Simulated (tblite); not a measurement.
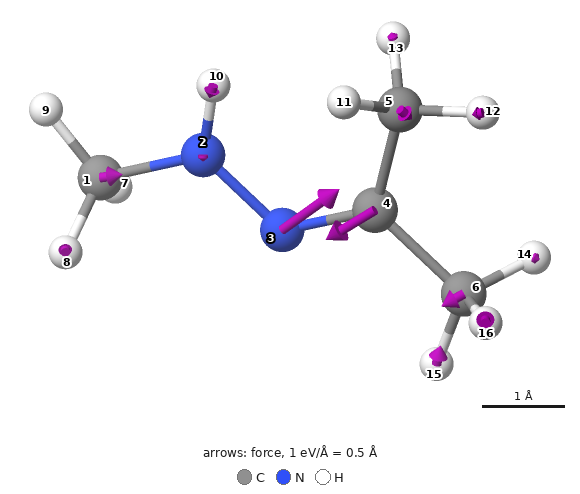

Starting geometry of C4H10N2 with the computed forces as purple arrows. A ball-and-stick model, seen at a tilt.

Level of theory: GFN2-xTB geometry optimisation, gas phase in tblite. 

Q: What follows when this structure is relaxed?

A: It isn't relaxed: the largest force vector, on N3, is 1.99 eV/Å. The final displacements have little in common with the starting forces (cosine between the two patterns 0.10). The energy falls by 0.169 eV in 90 geometry steps. The largest move after the best rigid fit is that of H7, 0.68 Å. Largest moves by element: H 0.68 Å, N 0.27 Å, C 0.11 Å. Near-neighbour distances that change, for instance: N3–C4 1.305 → 1.269 Å, C1–H7 1.099 → 1.088 Å, C4–C6 1.507 → 1.496 Å, C1–N2 1.449 → 1.443 Å. Among the angles between lasting bonds that change: C1–N2–H10 120.3° → 114.4°, C1–N2–N3 118.5° → 114.6°, N3–N2–H10 121.1° → 117.3°.
